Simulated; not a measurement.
# CH3BClLi: what the fields show

The calculation's input:

```
crystal:
  periodic: [false, false, false]
  atoms:
    - symbol: C
      position_ang: [0.245280, -0.901161, 0.119532]
    - symbol: B
      position_ang: [0.988127, -0.021772, -0.779840]
    - symbol: Cl
      position_ang: [0.958808, 1.845774, -0.355656]
    - symbol: Li
      position_ang: [-0.976728, 0.749200, -0.035017]
    - symbol: H
      position_ang: [1.490750, -0.223651, -1.864158]
    - symbol: H
      position_ang: [0.134065, -1.976561, -0.094000]
    - symbol: H
      position_ang: [0.018759, -0.644239, 1.178780]
basis:
  gaussian: {orbitals: def2-TZVPD}
output: {forces: true, orbitals: {seedname: orbitals}}
hamiltonian: {xc: pbe0}
```

Command:

```sh
dft run input.yaml --threads 2 --pin off --max-ram 4350MiB --events-out events.jsonl --progress --plain --runs-dir runs
```

Geometry: PBE-D3(BJ)/def2-SVP.

These are results of an electronic-structure code, isolated molecule in a Gaussian basis; Kohn-Sham density functional theory, functional PBE0, not measurements.

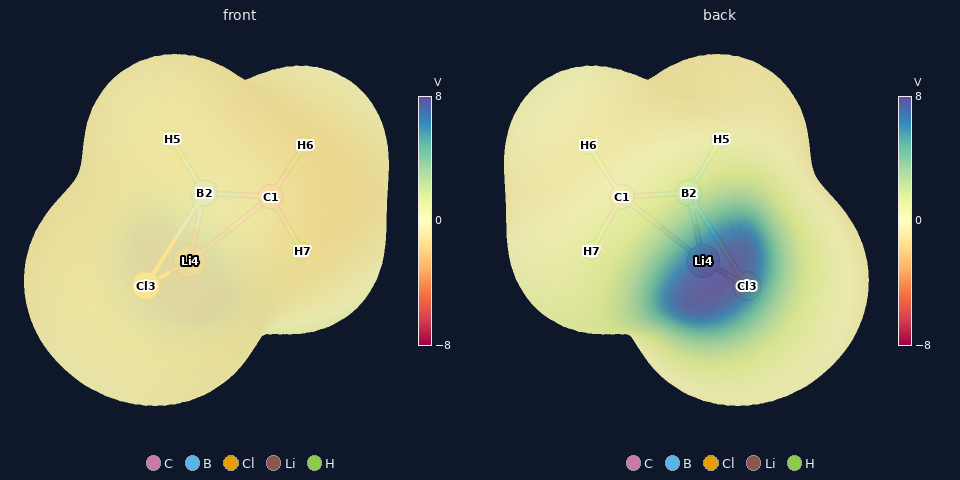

Figure 1. The electrostatic potential painted on the density surface at 0.001 e/bohr³, seen from the front and from behind; red is negative and blue positive.

Q: Describe the electrostatic potential map.

A: The most negative region (about −1.3 V) lies over C1, the most positive (about +7.7 V) over Li4.

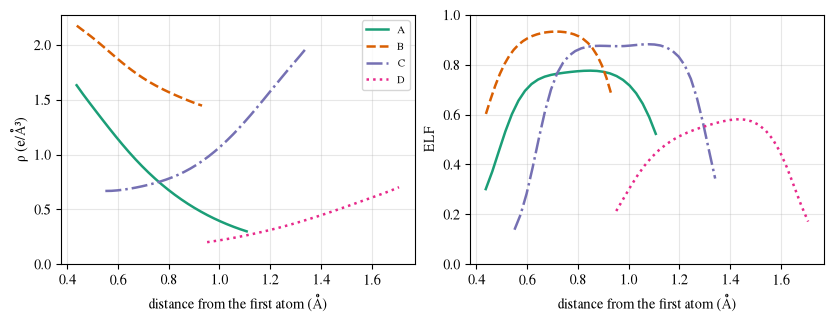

Figure 2. Total electron density and ELF along straight lines between neighbouring atoms. The curves leave out the atomic cores.

Q: Which curve belongs to which contact (B–Cl, C–B, C–Li and Li–B)? The first atom named is at distance zero.

A: Curve A: C–Li (2.06 Å): ρ is about 0.36 e/Å³ halfway; the ELF peaks at about 0.80 in the valence shell of C, 0.8 Å from its nucleus, and is about 0.70 at the midpoint. Curve B: C–B (1.46 Å): the density is about 1.7 e/Å³ at the midpoint; the ELF peaks at about 0.95 between the atoms; a covalent bond. Curve C: B–Cl (1.92 Å): ρ at the midpoint is about 0.98 e/Å³; the ELF peaks at about 0.90 between the atoms: a shared but strongly polarised pair. Curve D: Li–B (2.24 Å): ρ at the midpoint is about 0.27 e/Å³; the ELF peaks at about 0.60 in the valence shell of B, 0.8 Å from its nucleus, and is about 0.45 at the midpoint.

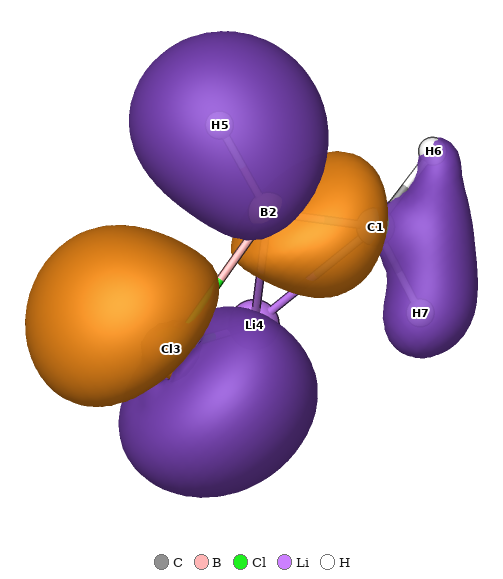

Figure 3. The HOMO−1 at ±0.08 Å⁻³ᐟ² (orange and purple are the two phases), seen at a tilt.

Q: What is the character of this orbital?

A: Its weight (Hirshfeld) is mainly on Cl3 (about 55 %), B2 (about 15 %), H5 (about 15 %) and C1 (about 10 %). Its energy is −8.49 eV.

The run behind this (7 atoms in its input) took 3.6 s of wall time on 2 threads of Arm Neoverse V1. The host was shared, so the time is rough. The program was a development build.
